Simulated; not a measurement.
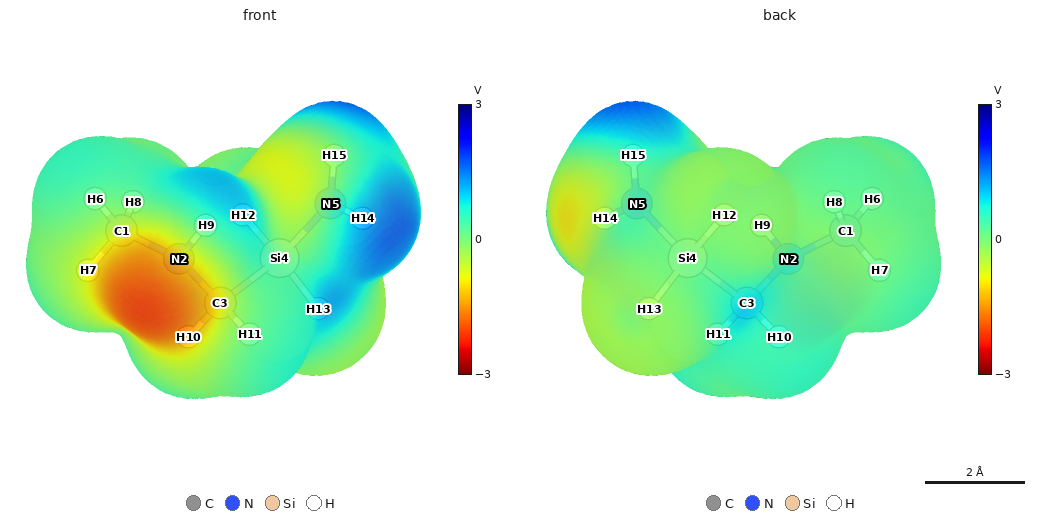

The picture shows: C2H10N2Si (SMILES CNC[SiH2]N). The molecular electrostatic potential painted on the density surface at 0.002 e/bohr³, seen from the front and from behind; red is negative and blue positive.

Level of theory: RKS CAM-B3LYP/6-31G.

Input

```
crystal:
  periodic: [false, false, false]
  atoms:
    - { symbol: C, position_ang: [-1.4235, 0.8501, 0.9859] }
    - { symbol: "N", position_ang: [-0.0836, 1.1452, 0.6284] }
    - { symbol: C, position_ang: [0.7619, -0.0232, 0.801] }
    - { symbol: Si, position_ang: [0.7843, -1.2981, -0.5691] }
    - { symbol: "N", position_ang: [0.5767, -0.5476, -2.1005] }
    - { symbol: H, position_ang: [-2.0389, 1.8435, 0.889] }
    - { symbol: H, position_ang: [-1.5402, 0.5506, 2.0121] }
    - { symbol: H, position_ang: [-1.8998, 0.1813, 0.3002] }
    - { symbol: H, position_ang: [0.0004, 1.5307, -0.2768] }
    - { symbol: H, position_ang: [0.6166, -0.4937, 1.8117] }
    - { symbol: H, position_ang: [1.8149, 0.3481, 0.8628] }
    - { symbol: H, position_ang: [-0.4864, -2.1317, -0.408] }
    - { symbol: H, position_ang: [1.8816, -2.1158, -0.6114] }
    - { symbol: H, position_ang: [1.3076, 0.1374, -2.1817] }
    - { symbol: H, position_ang: [-0.2934, -0.0274, -2.1142] }
basis:
  gaussian: { orbitals: "6-31G" }
hamiltonian:
  xc: cam_b3lyp
relax:
  f_tol: 0.015
  max_steps: 40
output:
  orbitals: {}
```

Launched as:

```sh
dft run input.yaml --threads 1 --pin off --max-ram 2048MiB --backend cpu --events-out ev --progress --plain --runs-dir out
```

The fields are those of the relaxed geometry.

### Which sites attract a positive test charge, and which a negative one?

A positive charge is drawn to the negative regions and a negative charge to the positive ones. The most negative region (about −2.1 V) lies over N2, the most positive (about +1.7 V) over H14 and H15. N2 is a likely acceptor of a hydrogen bond.

The CAM-B3LYP/6-31G relaxation behind this (15 atoms in its input) needed 3.2 min of wall time on one thread of AMD EPYC (Zen 3), with a peak memory of 0.21 GiB. The host was shared, so the time is rough. The program was a development build.
